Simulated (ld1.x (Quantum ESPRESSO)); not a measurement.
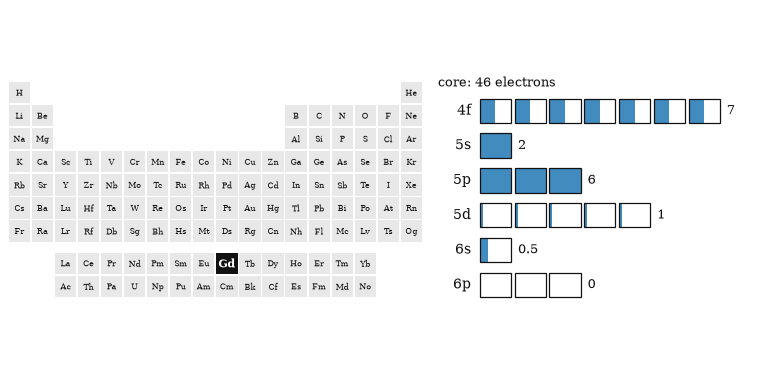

Figure 1. Left, the place of gadolinium in the periodic table; right, the valence shells of the reference configuration: a box for each of the 2l + 1 orbitals, shaded by the share of the shell that is filled, with the electron count at the right.

Pseudopotential generation for Gd (part 1 of 2)

System: gadolinium (Gd, Z = 64), core [Kr] 4d10, reference valence 4f7 5s2 5p6 5d1 6s0.5 6p0 (an ion of charge +1.5), valence charge 18.
Method: PAW potential, BLYP, fully relativistic, made with ld1.x (Quantum ESPRESSO) 7.5.

## Summary

- outcome: generated
- configuration tests: test run stopped at test 1 of 7 (negative rho)
- range over which the phases arctan(r u′/u) at the test radius agree within 0.05 rad (a looser test near the poles than one of phase shifts): p1/2: up to about 2.6 Ry; p3/2: up to about 2.9 Ry; d3/2: up to about 0.5 Ry; d5/2: up to about 0.6 Ry; s: not judged; f5/2: not judged; f7/2: not judged
- hardware: 1 CPU thread, shared host
- wall time: 3 s

## Notes

No test for ghost states or cutoffs was run on this potential, so its soundness isn't shown.

## Input file
```
 &input
   title='Gd', zed=64., rel=2, dft='BLYP', iswitch=3,
   config='[Xe] 4f7 5d1 6s0.5 6p0', rel_dist='average',
   nld=7, rlderiv=3.75, eminld=-6.0, emaxld=5.0, deld=0.02
 /
 &inputp
   pseudotype=3, lpaw=.true., tm=.true., lloc=-1, rcloc=1.55,
   nlcc=.true., new_core_ps=.true.,
   which_augfun='BESSEL', rmatch_augfun=0.70,
   file_pseudopw='Gd.UPF', file_wfcaegen='ae.wfc', file_wfcncgen='nc.wfc', file_beta='beta', file_chi='chi', file_wfcusgen='us.wfc'
 /
8
5S  1  0   2.00   0.00  1.70  2.15  0.0
6S  2  0   0.50   0.00  1.70  2.15  0.0
5P  2  1   6.00   0.00  2.00  2.20  0.0
6P  3  1   0.00   0.00  2.00  2.20  0.0
5D  3  2   1.00   0.00  2.75  3.45  0.0
5D  3  2   0.00   4.15  2.75  3.45  0.0
4F  4  3   7.00   0.00  0.90  1.05  0.0
4F  4  3   0.00   1.30  0.90  1.05  0.0
 &test
   configts(1)='4f7 5s2 5p6 5d1 6s0.5 6p0'
 /
```

## Input of the test run
```
 &input
   title='Gd', zed=64., rel=2, dft='BLYP', iswitch=2,
   config='[Xe] 4f7 5d1 6s0.5 6p0', rel_dist='average'
 /
 &test
   file_pseudo='Gd.UPF', nconf=8,
   configts(1)='4f7 5s2 5p6 5d1 6s0.5 6p0',
   configts(2)='4f7 5s2 5p6 5d1 6s2 6p0',
   configts(3)='4f7 5s2 5p6 5d1 6s1 6p0',
   configts(4)='4f7 5s2 5p6 5d1 6s0 6p0',
   configts(5)='4f7 5s2 5p6 5d1 6s1.5 6p0',
   configts(6)='4f7 5s2 5p6 5d0 6s2 6p0',
   configts(7)='4f7 5s2 5p6 5d2 6s0 6p0',
   configts(8)='4f6 5s2 5p6 5d1 6s2 6p0'
 /
```

Launched with:
```bash
ld1.x < Gd.in > Gd.out
```

## Output
```
     Program LD1 v.7.5
     --------------------------- All-electron run ----------------------------

     Gd
     dirac relativistic calculation

     atomic number is 64.00
     dft =BLYP   lsd =0 sic =0 latt =0  beta=0.20 tr2=1.0E-14
     Exchange-correlation= BLYP
                           (   1   3   1   3   0   0   0)
     mesh =1263 r(mesh) = 101.10069 a.u. xmin = -7.00 dx = 0.01250
     1 Ry =  13.60569312 eV, c = 137.03599908

     n l j   nl                  e(Ry)          e(Ha)          e(eV)
     Spin orbit split results
     1 0 0.5 1S 1( 2.00)     -3679.9235     -1839.9617    -50067.9092
     2 0 0.5 2S 1( 2.00)      -607.8983      -303.9491     -8270.8771
     2 1 0.5 2P 1( 2.00)      -577.2568      -288.6284     -7853.9795
     2 1 1.5 2P 1( 4.00)      -526.0911      -263.0456     -7157.8344
     3 0 0.5 3S 1( 2.00)      -135.3055       -67.6528     -1840.9254
     3 1 0.5 3P 1( 2.00)      -122.0327       -61.0164     -1660.3395
     3 1 1.5 3P 1( 4.00)      -111.5387       -55.7693     -1517.5607
     4 0 0.5 4S 1( 2.00)       -27.8148       -13.9074      -378.4394
     4 1 0.5 4P 1( 2.00)       -22.6495       -11.3248      -308.1625
     4 1 1.5 4P 1( 4.00)       -20.3109       -10.1554      -276.3433
     3 2 1.5 3D 1( 4.00)       -88.6242       -44.3121     -1205.7938
     3 2 2.5 3D 1( 6.00)       -86.3378       -43.1689     -1174.6855
     5 0 0.5 5S 1( 2.00)        -4.3677        -2.1838       -59.4252
     5 1 0.5 5P 1( 2.00)        -2.9446        -1.4723       -40.0632
     5 1 1.5 5P 1( 4.00)        -2.6226        -1.3113       -35.6818
     4 2 1.5 4D 1( 4.00)       -11.8038        -5.9019      -160.5987
     4 2 2.5 4D 1( 6.00)       -11.3810        -5.6905      -154.8469
     4 3 2.5 4F 1( 3.00)        -1.3860        -0.6930       -18.8577
     4 3 3.5 4F 1( 4.00)        -1.3304        -0.6652       -18.1008
     5 2 1.5 5D 1( 0.40)        -0.8697        -0.4349       -11.8332
     5 2 2.5 5D 1( 0.60)        -0.8455        -0.4228       -11.5042
     6 0 0.5 6S 1( 0.50)        -0.8952        -0.4476       -12.1802
     6 1 0.5 6P 1( 0.00)        -0.6307        -0.3153        -8.5806
     6 1 1.5 6P 1( 0.00)        -0.5949        -0.2975        -8.0947
     Averaged results
     1 0     1S 1( 2.00)     -3679.9235     -1839.9617    -50067.9092
     2 0     2S 1( 2.00)      -607.8983      -303.9491     -8270.8771
     2 1     2P 1( 6.00)      -543.1464      -271.5732     -7389.8828
     3 0     3S 1( 2.00)      -135.3055       -67.6528     -1840.9254
     3 1     3P 1( 6.00)      -115.0367       -57.5183     -1565.1536
     4 0     4S 1( 2.00)       -27.8148       -13.9074      -378.4394
     4 1     4P 1( 6.00)       -21.0904       -10.5452      -286.9497
     3 2     3D 1(10.00)       -87.2524       -43.6262     -1187.1289
     5 0     5S 1( 2.00)        -4.3677        -2.1838       -59.4252
     5 1     5P 1( 6.00)        -2.7299        -1.3650       -37.1422
     4 2     4D 1(10.00)       -11.5501        -5.7751      -157.1476
     4 3     4F 1( 7.00)        -1.3542        -0.6771       -18.4252
     5 2     5D 1( 1.00)        -0.8552        -0.4276       -11.6358
     6 0     6S 1( 0.50)        -0.8952        -0.4476       -12.1802
     6 1     6P 1( 0.00)        -0.6069        -0.3034        -8.2567

     final scf error:  4.4E-15 reached in  32 iterations

     Etot =  -22560.979645 Ry,  -11280.489822 Ha, -306957.765603 eV

     Ekin =   24607.054781 Ry,   12303.527391 Ha,  334796.036014 eV
     Encl =  -55378.845754 Ry,  -27689.422877 Ha, -753467.580832 eV
     Eh   =    8711.613747 Ry,    4355.806873 Ha,  118527.543245 eV
     Exc  =    -500.802419 Ry,    -250.401210 Ha,   -6813.764029 eV

     normalization and overlap integrals

     s(1S/1S) =  1.000000  <r> =   0.0219  <r2> =    0.0007  r(max) =   0.0140
     s(2S/2S) =  1.000000  <r> =   0.0927  <r2> =    0.0102  r(max) =   0.0794
     s(2P/2P) =  1.000000  <r> =   0.0775  <r2> =    0.0074  r(max) =   0.0603
     s(2P/2P) =  1.000000  <r> =   0.0843  <r2> =    0.0087  r(max) =   0.0658
     s(3S/3S) =  1.000000  <r> =   0.2440  <r2> =    0.0682  r(max) =   0.2239
     s(3P/3P) =  1.000000  <r> =   0.2336  <r2> =    0.0635  r(max) =   0.2130
     s(3P/3P) =  1.000000  <r> =   0.2467  <r2> =    0.0706  r(max) =   0.2239
     s(4S/4S) =  1.000000  <r> =   0.5527  <r2> =    0.3451  r(max) =   0.5174
     s(4P/4P) =  1.000000  <r> =   0.5647  <r2> =    0.3630  r(max) =   0.5174
     s(4P/4P) =  1.000000  <r> =   0.5942  <r2> =    0.4018  r(max) =   0.5440
     s(3D/3D) =  1.000000  <r> =   0.2187  <r2> =    0.0563  r(max) =   0.1788
     s(3D/3D) =  1.000000  <r> =   0.2228  <r2> =    0.0583  r(max) =   0.1811
     s(5S/5S) =  1.000000  <r> =   1.3321  <r2> =    1.9963  r(max) =   1.1956
     s(5P/5P) =  1.000000  <r> =   1.4927  <r2> =    2.5292  r(max) =   1.3049
     s(5P/5P) =  1.000000  <r> =   1.5874  <r2> =    2.8616  r(max) =   1.3718
     s(4D/4D) =  1.000000  <r> =   0.6300  <r2> =    0.4607  r(max) =   0.5508
     s(4D/4D) =  1.000000  <r> =   0.6405  <r2> =    0.4759  r(max) =   0.5647
     s(4F/4F) =  1.000000  <r> =   0.8571  <r2> =    0.9630  r(max) =   0.5647
     s(4F/4F) =  1.000000  <r> =   0.8696  <r2> =    0.9944  r(max) =   0.5718
     s(5D/5D) =  1.000000  <r> =   2.4453  <r2> =    7.0549  r(max) =   1.8986
     s(5D/5D) =  1.000000  <r> =   2.5017  <r2> =    7.3817  r(max) =   1.9467
     s(6S/6S) =  1.000000  <r> =   3.5192  <r2> =   13.8684  r(max) =   3.1303
     s(6P/6P) =  1.000000  <r> =   4.2431  <r2> =   20.2016  r(max) =   3.7758
     s(6P/6P) =  1.000000  <r> =   4.4522  <r2> =   22.2202  r(max) =   3.9694

     ------------------------ End of All-electron run ------------------------

     --------------------- Generating PAW atomic setup --------------------

      Generating local potential from pseudized AE potential:
      Matching radius rcloc =   1.5500

      Local pseudo, rcloc= 1.554 Estimated cut-off energy=    10.06 Ry

      Computing core charge for nlcc:

       r > 0.83 : true rho core
      Core charge pseudized with two Bessel functions
      Integrated core pseudo-charge :  26.06

     Fully relativistic calculation: |psi|^2

     Wfc 5S LC norm =  0.99972833 SC norm =  0.00027167 missing  0.00000000
     Speed at rcutus      0.517 a.u.,  v/c =  0.003770,  (v/c)^2 = -0.00001421

     Wfc 6S LC norm =  0.99995848 SC norm =  0.00004005 missing  0.00000146
     Speed at rcutus      0.518 a.u.,  v/c =  0.003779,  (v/c)^2 =  0.00001428

     Wfc 5P LC norm =  0.99978404 SC norm =  0.00021595 missing  0.00000001
     Speed at rcutus      0.313 a.u.,  v/c =  0.002284,  (v/c)^2 = -0.00000522

     Wfc 5P LC norm =  0.99980799 SC norm =  0.00019198 missing  0.00000002
     Speed at rcutus      0.166 a.u.,  v/c =  0.001212,  (v/c)^2 = -0.00000147

     Wfc 6P LC norm =  0.99997087 SC norm =  0.00002891 missing  0.00000022
     Speed at rcutus      0.294 a.u.,  v/c =  0.002148,  (v/c)^2 =  0.00000461

     Wfc 6P LC norm =  0.99997295 SC norm =  0.00002416 missing  0.00000289
     Speed at rcutus      0.202 a.u.,  v/c =  0.001471,  (v/c)^2 =  0.00000216

     Wfc 5D LC norm =  0.99991972 SC norm =  0.00008024 missing  0.00000004
     Speed at rcutus      0.259 a.u.,  v/c =  0.001887,  (v/c)^2 =  0.00000356

     Wfc 5D LC norm =  0.99992347 SC norm =  0.00007536 missing  0.00000117
     Speed at rcutus      0.274 a.u.,  v/c =  0.001999,  (v/c)^2 =  0.00000400

     Wfc 4F LC norm =  0.99946230 SC norm =  0.00053770 missing  0.00000000
     Speed at rcutus      2.483 a.u.,  v/c =  0.018119,  (v/c)^2 =  0.00032831

     Wfc 4F LC norm =  0.99947261 SC norm =  0.00052738 missing  0.00000001
     Speed at rcutus      2.502 a.u.,  v/c =  0.018261,  (v/c)^2 =  0.00033347
      Wfc-us  5S rcutus= 2.151  Estimated cut-off energy=    11.95 Ry
      Wfc-us  6S rcutus= 2.151  Estimated cut-off energy=    24.17 Ry
      Wfc-us  5P rcutus= 2.206  Estimated cut-off energy=    17.37 Ry
      Wfc-us  5P rcutus= 2.206  Estimated cut-off energy=    17.15 Ry
      Wfc-us  6P rcutus= 2.206  Estimated cut-off energy=    31.69 Ry
      Wfc-us  6P rcutus= 2.206  Estimated cut-off energy=    30.29 Ry
      Wfc-us  5D rcutus= 3.459  Estimated cut-off energy=     9.87 Ry
      Wfc-us  5D rcutus= 3.459  Estimated cut-off energy=     9.84 Ry
      Wfc-us  5D rcutus= 3.459  Estimated cut-off energy=    16.46 Ry
      Wfc-us  5D rcutus= 3.459  Estimated cut-off energy=    16.30 Ry
      Wfc-us  4F rcutus= 1.042  Estimated cut-off energy=   144.87 Ry
      Wfc-us  4F rcutus= 1.042  Estimated cut-off energy=   144.76 Ry
      Wfc-us  4F rcutus= 1.042  Estimated cut-off energy=   178.82 Ry
      Wfc-us  4F rcutus= 1.042  Estimated cut-off energy=   176.13 Ry

     Required augmentation: BESSEL   radius:    0.700000
     Suggested rho cutoff for augmentation: 309.08 Ry

     Estimated PAW energy = -686.360428 Ryd

     The PAW screened D coefficients
    11.16932     6.53716     0.00000     0.00000     0.00000     0.00000
     0.00000     0.00000     0.00000     0.00000     0.00000     0.00000
     0.00000     0.00000
     6.53716     3.62394     0.00000     0.00000     0.00000     0.00000
     0.00000     0.00000     0.00000     0.00000     0.00000     0.00000
     0.00000     0.00000
     0.00000     0.00000     1.95883     0.00000     1.65141     0.00000
     0.00000     0.00000     0.00000     0.00000     0.00000     0.00000
     0.00000     0.00000
     0.00000     0.00000     0.00000     2.42160     0.00000     1.37217
     0.00000     0.00000     0.00000     0.00000     0.00000     0.00000
     0.00000     0.00000
     0.00000     0.00000     1.65141     0.00000     0.92788     0.00000
     0.00000     0.00000     0.00000     0.00000     0.00000     0.00000
     0.00000     0.00000
     0.00000     0.00000     0.00000     1.37217     0.00000     0.65292
     0.00000     0.00000     0.00000     0.00000     0.00000     0.00000
     0.00000     0.00000
     0.00000     0.00000     0.00000     0.00000     0.00000     0.00000
    -0.26213     0.00000    -0.01060     0.00000     0.00000     0.00000
     0.00000     0.00000
     0.00000     0.00000     0.00000     0.00000     0.00000     0.00000
     0.00000    -0.22132     0.00000    -0.00988     0.00000     0.00000
     0.00000     0.00000
     0.00000     0.00000     0.00000     0.00000     0.00000     0.00000
    -0.01060     0.00000     0.63663     0.00000     0.00000     0.00000
     0.00000     0.00000
     0.00000     0.00000     0.00000     0.00000     0.00000     0.00000
     0.00000    -0.00988     0.00000     0.63473     0.00000     0.00000
     0.00000     0.00000
     0.00000     0.00000     0.00000     0.00000     0.00000     0.00000
     0.00000     0.00000     0.00000     0.00000    -6.82146     0.00000
    -3.82143     0.00000
     0.00000     0.00000     0.00000     0.00000     0.00000     0.00000
     0.00000     0.00000     0.00000     0.00000     0.00000    -6.73366
     0.00000    -3.79137
     0.00000     0.00000     0.00000     0.00000     0.00000     0.00000
     0.00000     0.00000     0.00000     0.00000    -3.82143     0.00000
    -2.16077     0.00000
     0.00000     0.00000     0.00000     0.00000     0.00000     0.00000
     0.00000     0.00000     0.00000     0.00000     0.00000    -3.79137
     0.00000    -2.14481

     The PAW descreened D coefficients (US)
    -3.11647    -2.96446     0.00000     0.00000     0.00000     0.00000
     0.00000     0.00000     0.00000     0.00000     0.00000     0.00000
     0.00000     0.00000
    -2.96446    -2.17915     0.00000     0.00000     0.00000     0.00000
     0.00000     0.00000     0.00000     0.00000     0.00000     0.00000
     0.00000     0.00000
     0.00000     0.00000     1.15419     0.00000    -1.92998     0.00000
     0.00000     0.00000     0.00000     0.00000     0.00000     0.00000
     0.00000     0.00000
     0.00000     0.00000     0.00000    -0.31850     0.00000    -1.34385
     0.00000     0.00000     0.00000     0.00000     0.00000     0.00000
     0.00000     0.00000
     0.00000     0.00000    -1.92998     0.00000    -1.91890     0.00000
     0.00000     0.00000     0.00000     0.00000     0.00000     0.00000
     0.00000     0.00000
     0.00000     0.00000     0.00000    -1.34385     0.00000    -1.04966
     0.00000     0.00000     0.00000     0.00000     0.00000     0.00000
     0.00000     0.00000
     0.00000     0.00000     0.00000     0.00000     0.00000     0.00000
     8.26353     0.00000     4.56167     0.00000     0.00000     0.00000
     0.00000     0.00000
     0.00000     0.00000     0.00000     0.00000     0.00000     0.00000
     0.00000     7.60424     0.00000     4.65274     0.00000     0.00000
     0.00000     0.00000
     0.00000     0.00000     0.00000     0.00000     0.00000     0.00000
     4.56167     0.00000     2.24109     0.00000     0.00000     0.00000
     0.00000     0.00000
     0.00000     0.00000     0.00000     0.00000     0.00000     0.00000
     0.00000     4.65274     0.00000     2.22664     0.00000     0.00000
     0.00000     0.00000
     0.00000     0.00000     0.00000     0.00000     0.00000     0.00000
     0.00000     0.00000     0.00000     0.00000     0.06474     0.00000
     0.80475     0.00000
     0.00000     0.00000     0.00000     0.00000     0.00000     0.00000
     0.00000     0.00000     0.00000     0.00000     0.00000    -0.02473
     0.00000     0.75192
     0.00000     0.00000     0.00000     0.00000     0.00000     0.00000
     0.00000     0.00000     0.00000     0.00000     0.80475     0.00000
     1.00471     0.00000
     0.00000     0.00000     0.00000     0.00000     0.00000     0.00000
     0.00000     0.00000     0.00000     0.00000     0.00000     0.75192
     0.00000     0.98460

     ------------------- End of pseudopotential generation -------------------
```

(Continued in part 2.)
